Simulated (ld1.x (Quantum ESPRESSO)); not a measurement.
# Manganese: generating and testing a TM potential, part 2 of 2

Aim: build the potential from the settings below, then test how well it stands in for the atom: other configurations, scattering, ghost states and the plane-wave cutoff that it needs.

ld1.x (Quantum ESPRESSO) 7.5; PBE, scalar-relativistic. Earlier steps stand in the parts before.

## Step 3: Transferability test

The input, Mn.test.in:

```
 &input
   title='Mn', zed=25., rel=1, dft='PBE', iswitch=2,
   config='[Ar] 3d5 4s2 4p0'
 /
 &test
   file_pseudo='Mn.UPF', nconf=8,
   configts(1)='3s2 3p6 3d5 4s2 4p0',
   configts(2)='3s2 3p6 3d5 4s1 4p0',
   configts(3)='3s2 3p6 3d5 4s0 4p0',
   configts(4)='3s2 3p6 3d4 4s0 4p0',
   configts(5)='3s2 3p6 3d5 4s0 4p1',
   configts(6)='3s2 3p6 3d5 4s1 4p1',
   configts(7)='3s2 3p6 3d6 4s0 4p0',
   configts(8)='3s2 3p6 3d4 4s2 4p0'
 /
```

On the command line:

```bash
$ ld1.x < Mn.test.in > Mn.test.out
```

Mn.test.out, the pseudopotential blocks:

```text
     ---------------------- Testing the pseudopotential ----------------------

     Mn
     scalar relativistic calculation

     atomic number is 25.00   valence charge is 15.00
     dft =PBE   lsd =0 sic =0 latt =0  beta=0.20 tr2=1.0E-14
     mesh =1187 r(mesh) = 100.09544 xmin = -7.00 dx = 0.01250

     n l     nl             e AE (Ry)        e PS (Ry)    De AE-PS (Ry)
     1 0     3S   1( 2.00)       -6.31200       -6.31220        0.00020
     2 1     3P   1( 6.00)       -4.01252       -4.01258        0.00006
     3 2     3D   1( 5.00)       -0.49765       -0.49766        0.00000
     2 0     4S   1( 2.00)       -0.37535       -0.37816        0.00281
     3 1     4P   1( 0.00)       -0.10072       -0.10114        0.00042

     eps = 8.2E-15  iter = 16

     Etot =   -2316.594182 Ry,   -1158.297091 Ha,  -31518.869530 eV
     Etotps =  -219.555793 Ry,    -109.777896 Ha,   -2987.208737 eV

     Ekin =      96.215656 Ry,      48.107828 Ha,    1309.080694 eV
     Encl =    -424.759766 Ry,    -212.379883 Ha,   -5779.151032 eV
     Ehrt =     171.609732 Ry,      85.804866 Ha,    2334.869357 eV
     Ecxc =     -38.273797 Ry,     -19.136899 Ha,    -520.741542 eV
     (Ecc =     -14.075228 Ry,      -7.037614 Ha,    -191.503227 eV)
     Epseu=     -24.347618 Ry,     -12.173809 Ha,    -331.266214 eV

     ---------------------- End of pseudopotential test ----------------------

     ---------------------- Testing the pseudopotential ----------------------

     Mn
     scalar relativistic calculation

     atomic number is 25.00   valence charge is 15.00
     dft =PBE   lsd =0 sic =0 latt =0  beta=0.20 tr2=1.0E-14
     mesh =1187 r(mesh) = 100.09544 xmin = -7.00 dx = 0.01250

     n l     nl             e AE (Ry)        e PS (Ry)    De AE-PS (Ry)
     1 0     3S   1( 2.00)       -6.91644       -6.93095        0.01451  !
     2 1     3P   1( 6.00)       -4.61791       -4.63181        0.01390  !
     3 2     3D   1( 5.00)       -1.09569       -1.11030        0.01461  !
     2 0     4S   1( 1.00)       -0.87298       -0.90015        0.02716  !
     3 1     4P   1( 0.00)       -0.52869       -0.55469        0.02600  !

     eps = 9.8E-15  iter = 13

     Etot =   -2315.975618 Ry,   -1157.987809 Ha,  -31510.453542 eV
     Etotps =  -218.923007 Ry,    -109.461503 Ha,   -2978.599249 eV
     dEtot_ae =       0.618564 Ry
     dEtot_ps =       0.632786 Ry,   Delta E=      -0.014222 Ry

     Ekin =      96.447883 Ry,      48.223941 Ha,    1312.240293 eV
     Encl =    -415.705723 Ry,    -207.852861 Ha,   -5655.964493 eV
     Ehrt =     162.750547 Ry,      81.375274 Ha,    2214.334000 eV
     Ecxc =     -37.820530 Ry,     -18.910265 Ha,    -514.574526 eV
     (Ecc =     -14.075228 Ry,      -7.037614 Ha,    -191.503227 eV)
     Epseu=     -24.595184 Ry,     -12.297592 Ha,    -334.634524 eV

     ---------------------- End of pseudopotential test ----------------------

     ---------------------- Testing the pseudopotential ----------------------

     Mn
     scalar relativistic calculation

     atomic number is 25.00   valence charge is 15.00
     dft =PBE   lsd =0 sic =0 latt =0  beta=0.20 tr2=1.0E-14
     mesh =1187 r(mesh) = 100.09544 xmin = -7.00 dx = 0.01250

     n l     nl             e AE (Ry)        e PS (Ry)    De AE-PS (Ry)
     1 0     3S   1( 2.00)       -7.62193       -7.64956        0.02763  !
     2 1     3P   1( 6.00)       -5.32345       -5.35020        0.02675  !
     3 2     3D   1( 5.00)       -1.78734       -1.81660        0.02927  !
     2 0     4S   1( 0.00)       -1.42860       -1.48501        0.05640  !
     3 1     4P   1( 0.00)       -1.02115       -1.08398        0.06284  !

     eps = 2.0E-15  iter = 13

     Etot =   -2314.829120 Ry,   -1157.414560 Ha,  -31494.854637 eV
     Etotps =  -217.734686 Ry,    -108.867343 Ha,   -2962.431321 eV
     dEtot_ae =       1.765062 Ry
     dEtot_ps =       1.821106 Ry,   Delta E=      -0.056044 Ry

     Ekin =      96.600845 Ry,      48.300422 Ha,    1314.321452 eV
     Encl =    -405.190797 Ry,    -202.595399 Ha,   -5512.901646 eV
     Ehrt =     153.123853 Ry,      76.561927 Ha,    2083.356160 eV
     Ecxc =     -37.319260 Ry,     -18.659630 Ha,    -507.754395 eV
     (Ecc =     -14.075228 Ry,      -7.037614 Ha,    -191.503227 eV)
     Epseu=     -24.949327 Ry,     -12.474664 Ha,    -339.452891 eV

     ---------------------- End of pseudopotential test ----------------------

     ---------------------- Testing the pseudopotential ----------------------

     Mn
     scalar relativistic calculation

     atomic number is 25.00   valence charge is 15.00
     dft =PBE   lsd =0 sic =0 latt =0  beta=0.20 tr2=1.0E-14
     mesh =1187 r(mesh) = 100.09544 xmin = -7.00 dx = 0.01250

     n l     nl             e AE (Ry)        e PS (Ry)    De AE-PS (Ry)
     1 0     3S   1( 2.00)       -8.95436       -8.97831        0.02396  !
     2 1     3P   1( 6.00)       -6.63637       -6.66088        0.02451  !
     3 2     3D   1( 4.00)       -3.02839       -3.04569        0.01730  !
     2 0     4S   1( 0.00)       -2.21721       -2.28546        0.06825  !
     3 1     4P   1( 0.00)       -1.72124       -1.79956        0.07832  !

     eps = 6.0E-17  iter =  9

     Etot =   -2312.438988 Ry,   -1156.219494 Ha,  -31462.335241 eV
     Etotps =  -215.319698 Ry,    -107.659849 Ha,   -2929.573730 eV
     dEtot_ae =       4.155194 Ry
     dEtot_ps =       4.236095 Ry,   Delta E=      -0.080901 Ry

     Ekin =      92.038761 Ry,      46.019380 Ha,    1252.251136 eV
     Encl =    -384.031385 Ry,    -192.015692 Ha,   -5225.013170 eV
     Ehrt =     136.732991 Ry,      68.366495 Ha,    1860.347112 eV
     Ecxc =     -36.072595 Ry,     -18.036297 Ha,    -490.792655 eV
     (Ecc =     -14.075228 Ry,      -7.037614 Ha,    -191.503227 eV)
     Epseu=     -23.987470 Ry,     -11.993735 Ha,    -326.366153 eV

     ---------------------- End of pseudopotential test ----------------------

     ---------------------- Testing the pseudopotential ----------------------

     Mn
     scalar relativistic calculation

     atomic number is 25.00   valence charge is 15.00
     dft =PBE   lsd =0 sic =0 latt =0  beta=0.20 tr2=1.0E-14
     mesh =1187 r(mesh) = 100.09544 xmin = -7.00 dx = 0.01250

     n l     nl             e AE (Ry)        e PS (Ry)    De AE-PS (Ry)
     1 0     3S   1( 2.00)       -7.02012       -7.03118        0.01106  !
     2 1     3P   1( 6.00)       -4.72143       -4.73185        0.01042  !
     3 2     3D   1( 5.00)       -1.19349       -1.20539        0.01190  !
     2 0     4S   1( 0.00)       -0.93310       -0.95714        0.02404  !
     3 1     4P   1( 1.00)       -0.58061       -0.60090        0.02028  !

     eps = 3.3E-15  iter = 15

     Etot =   -2315.627226 Ry,   -1157.813613 Ha,  -31505.713420 eV
     Etotps =  -218.572045 Ry,    -109.286023 Ha,   -2973.824172 eV
     dEtot_ae =       0.966956 Ry
     dEtot_ps =       0.983747 Ry,   Delta E=      -0.016791 Ry

     Ekin =      96.919167 Ry,      48.459583 Ha,    1318.652437 eV
     Encl =    -414.291526 Ry,    -207.145763 Ha,   -5636.723373 eV
     Ehrt =     161.403457 Ry,      80.701729 Ha,    2196.005910 eV
     Ecxc =     -37.739608 Ry,     -18.869804 Ha,    -513.473526 eV
     (Ecc =     -14.075228 Ry,      -7.037614 Ha,    -191.503227 eV)
     Epseu=     -24.863534 Ry,     -12.431767 Ha,    -338.285620 eV

     ---------------------- End of pseudopotential test ----------------------

     ---------------------- Testing the pseudopotential ----------------------

     Mn
     scalar relativistic calculation

     atomic number is 25.00   valence charge is 15.00
     dft =PBE   lsd =0 sic =0 latt =0  beta=0.20 tr2=1.0E-14
     mesh =1187 r(mesh) = 100.09544 xmin = -7.00 dx = 0.01250

     n l     nl             e AE (Ry)        e PS (Ry)    De AE-PS (Ry)
     1 0     3S   1( 2.00)       -6.43159       -6.42981       -0.00178
     2 1     3P   1( 6.00)       -4.13239       -4.13032       -0.00207
     3 2     3D   1( 5.00)       -0.61256       -0.61124       -0.00132
     2 0     4S   1( 1.00)       -0.44785       -0.45063        0.00278
     3 1     4P   1( 1.00)       -0.15570       -0.15295       -0.00275

     eps = 2.3E-15  iter = 12

     Etot =   -2316.310673 Ry,   -1158.155336 Ha,  -31515.012189 eV
     Etotps =  -219.268132 Ry,    -109.634066 Ha,   -2983.294917 eV
     dEtot_ae =       0.283509 Ry
     dEtot_ps =       0.287660 Ry,   Delta E=      -0.004151 Ry

     Ekin =      96.623668 Ry,      48.311834 Ha,    1314.631975 eV
     Encl =    -423.100512 Ry,    -211.550256 Ha,   -5756.575727 eV
     Ehrt =     169.945811 Ry,      84.972906 Ha,    2312.230555 eV
     Ecxc =     -38.167780 Ry,     -19.083890 Ha,    -519.299102 eV
     (Ecc =     -14.075228 Ry,      -7.037614 Ha,    -191.503227 eV)
     Epseu=     -24.569319 Ry,     -12.284660 Ha,    -334.282618 eV

     ---------------------- End of pseudopotential test ----------------------

     ---------------------- Testing the pseudopotential ----------------------

     Mn
     scalar relativistic calculation

     atomic number is 25.00   valence charge is 15.00
     dft =PBE   lsd =0 sic =0 latt =0  beta=0.20 tr2=1.0E-14
     mesh =1187 r(mesh) = 100.09544 xmin = -7.00 dx = 0.01250

     n l     nl             e AE (Ry)        e PS (Ry)    De AE-PS (Ry)
     1 0     3S   1( 2.00)       -6.53895       -6.56267        0.02371  !
     2 1     3P   1( 6.00)       -4.25272       -4.27492        0.02220  !
     3 2     3D   1( 6.00)       -0.78680       -0.81383        0.02702  !
     2 0     4S   1( 0.00)       -0.76259       -0.80239        0.03980  !
     3 1     4P   1( 0.00)       -0.45155       -0.49180        0.04024  !

     eps = 7.2E-16  iter = 12

     Etot =   -2316.093436 Ry,   -1158.046718 Ha,  -31512.056536 eV
     Etotps =  -219.028122 Ry,    -109.514061 Ha,   -2980.029408 eV
     dEtot_ae =       0.500746 Ry
     dEtot_ps =       0.527671 Ry,   Delta E=      -0.026925 Ry

     Ekin =      99.205594 Ry,      49.602797 Ha,    1349.760864 eV
     Encl =    -422.099218 Ry,    -211.049609 Ha,   -5742.952428 eV
     Ehrt =     167.490065 Ry,      83.745032 Ha,    2278.818420 eV
     Ecxc =     -38.278736 Ry,     -19.139368 Ha,    -520.808732 eV
     (Ecc =     -14.075228 Ry,      -7.037614 Ha,    -191.503227 eV)
     Epseu=     -25.345826 Ry,     -12.672913 Ha,    -344.847532 eV

     ---------------------- End of pseudopotential test ----------------------

     ---------------------- Testing the pseudopotential ----------------------

     Mn
     scalar relativistic calculation

     atomic number is 25.00   valence charge is 15.00
     dft =PBE   lsd =0 sic =0 latt =0  beta=0.20 tr2=1.0E-14
     mesh =1187 r(mesh) = 100.09544 xmin = -7.00 dx = 0.01250

     n l     nl             e AE (Ry)        e PS (Ry)    De AE-PS (Ry)
     1 0     3S   1( 2.00)       -7.38049       -7.38348        0.00298
     2 1     3P   1( 6.00)       -5.06571       -5.06951        0.00380
     3 2     3D   1( 4.00)       -1.48633       -1.48266       -0.00368
     2 0     4S   1( 2.00)       -0.99661       -1.01129        0.01469  !
     3 1     4P   1( 0.00)       -0.61290       -0.62563        0.01273  !

     eps = 4.0E-15  iter = 15

     Etot =   -2315.624946 Ry,   -1157.812473 Ha,  -31505.682401 eV
     Etotps =  -218.586831 Ry,    -109.293415 Ha,   -2974.025340 eV
     dEtot_ae =       0.969236 Ry
     dEtot_ps =       0.968962 Ry,   Delta E=       0.000274 Ry

     Ekin =      92.511203 Ry,      46.255602 Ha,    1258.679040 eV
     Encl =    -407.613129 Ry,    -203.806564 Ha,   -5545.859143 eV
     Ehrt =     157.149662 Ry,      78.574831 Ha,    2138.130070 eV
     Ecxc =     -37.250393 Ry,     -18.625197 Ha,    -506.817421 eV
     (Ecc =     -14.075228 Ry,      -7.037614 Ha,    -191.503227 eV)
     Epseu=     -23.384173 Ry,     -11.692087 Ha,    -318.157885 eV

     ---------------------- End of pseudopotential test ----------------------
```

Energies count from the reference configuration 3s2 3p6 3d5 4s2 4p0; the error is all-electron less pseudo.

| valence configuration | charge | ΔE all-electron (eV) | error AE − PS (meV) |
| --- | --- | --- | --- |
| 3s2 3p6 3d5 4s1 4p0 | +1 | 8.416 | -194 |
| 3s2 3p6 3d5 4s0 4p0 | +2 | 24.015 | -763 |
| 3s2 3p6 3d4 4s0 4p0 | +3 | 56.534 | -1101 |
| 3s2 3p6 3d5 4s0 4p1 | +1 | 13.156 | -228 |
| 3s2 3p6 3d5 4s1 4p1 | 0 | 3.857 | -56 |
| 3s2 3p6 3d6 4s0 4p0 | +1 | 6.813 | -366 |
| 3s2 3p6 3d4 4s2 4p0 | +1 | 13.187 | +3.7 |

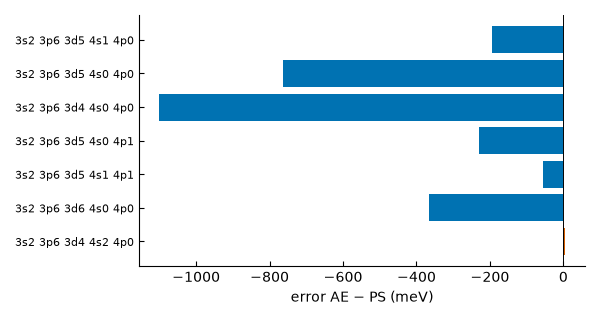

Error of the potential in each test configuration.

## Step 4: Logarithmic derivatives

Taken from the files of the generation run. The phase is arctan(r·u′/u) with u = r·R, unwrapped, with energies in Ry. A pole is an energy at which the radial function vanishes at the test radius. The pseudo phase is shifted by a multiple of π to meet the all-electron one at the reference energy. Levels narrower than the energy grid can be missing from the poles. The last column is the largest difference on the grid between −1 and +1 Ry.

| channel | radius (bohr) | reference (Ry) | poles AE | poles PS | window around the reference with phases within 0.05 rad (Ry) | largest difference near zero (rad) |
| --- | --- | --- | --- | --- | --- | --- |
| s | 1.89 | -6.31 | -6.16 | -6.16 | the whole range | 0.037 |
| p | 1.89 | -4.01 | -3.76 | -3.76 | the whole range | 0.007 |
| d | 1.89 | -0.50 | 0.11 | 0.12 | below 2.4 | 0.009 |

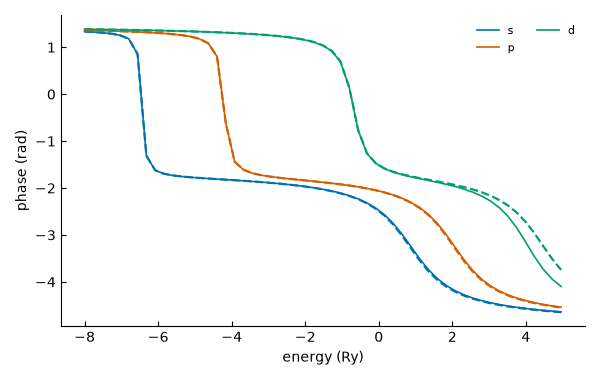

Phases by channel: all-electron solid, pseudo dashed.

## Step 5: Cutoff and ghost test in a Bessel basis

A separate test, outside the generator: the pseudo-atom's Hamiltonian at the reference potential is diagonalised in spherical Bessel functions j_l(qr) that vanish at 20 bohr, with q² up to the cutoff.

All-electron valence levels (Ry): 3p -4.0125, 4p -0.1007, 3d -0.4976, 3s -6.3120, 4s -0.3754. The lowest levels of each channel (Ry) by cutoff; the last column sums, over occupied levels, occupation times the distance from the level at 400 Ry. A positive value at high cutoff is not a bound level.

```tsv
cutoff (Ry)	p #1	p #2	d #1	s #1	s #2	f #1	Σ f·Δε (mRy)
8	-1.6253	-0.0243	0.0532	-5.1853	-0.2848	0.1098	19518.9
15	-2.8865	-0.0605	0.0518	-5.3296	-0.3086	0.1098	11608.0
25	-3.6782	-0.0868	0.0453	-5.4757	-0.3148	0.1098	6520.6
40	-3.9743	-0.0990	-0.2036	-5.9437	-0.3466	0.1098	2499.7
55	-4.0087	-0.1009	-0.4397	-6.1893	-0.3666	0.1098	582.0
90	-4.0109	-0.1011	-0.4973	-6.2819	-0.3761	0.1098	76.0
120	-4.0125	-0.1011	-0.4975	-6.2861	-0.3763	0.1098	57.6
180	-4.0126	-0.1011	-0.4976	-6.3083	-0.3778	0.1098	8.7
260	-4.0126	-0.1011	-0.4977	-6.3113	-0.3781	0.1098	1.9
400	-4.0126	-0.1011	-0.4977	-6.3122	-0.3782	0.1098	0.0
```

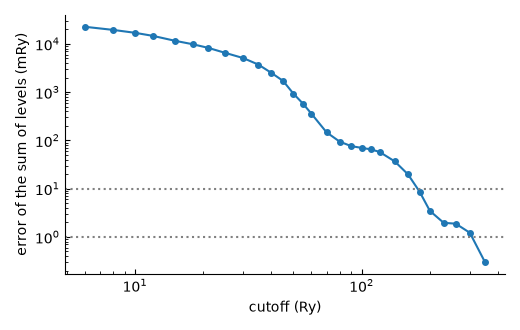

Occupation-weighted error of the valence levels against the cutoff; the dotted lines mark 10 and 1 mRy.

The sum stays within 10 mRy from 180 Ry and within 1 mRy only somewhere over 300 Ry. The sum leaves out empty levels, which can need more. Ghost test: no level below the all-electron spectrum of its channel (p, d, s, f tested).

## Step 6: Summary of results

The summary covers parts 1 to 2.

| quantity | value |
| --- | --- |
| cutoffs for 10 and 1 mRy, occupied levels | 180 Ry and over 300 Ry |
| bound ghosts | none found |
| largest miss of a reference level | 38 meV (4s) |
| largest test error (AE − PS) | -1101 meV, for 3s2 3p6 3d4 4s0 4p0 |
| largest phase difference near zero energy, channels read | 0.037 rad |

In words: Already in the reference configuration the 4s level is off by 38 meV; it has no partial wave or projector of its own. The worst unpolarised test, 3s2 3p6 3d4 4s0 4p0, is off by 1101 meV on 56.5 eV; by total energies transferability rates as poor. That test lies far up in energy; among those under 40 eV, nearer to bonding, the largest error is 763 meV. The potential is very hard: the looser tolerance needs 180 Ry. The tighter tolerance needs over 300 Ry, and converged work needs a cutoff nearer that. The slowest occupied level is 3s: taken alone it needs 230 Ry to come within 1 mRy, against 160 Ry for 4s. No bound ghost shows below the valence levels. Near zero energy the largest phase difference among the channels read is 0.04 rad, in the s channel. These are tests on the free atom; a crystal test is still owed.

The calculation behind this took 2.6 s of wall time on one thread (processor not recorded).
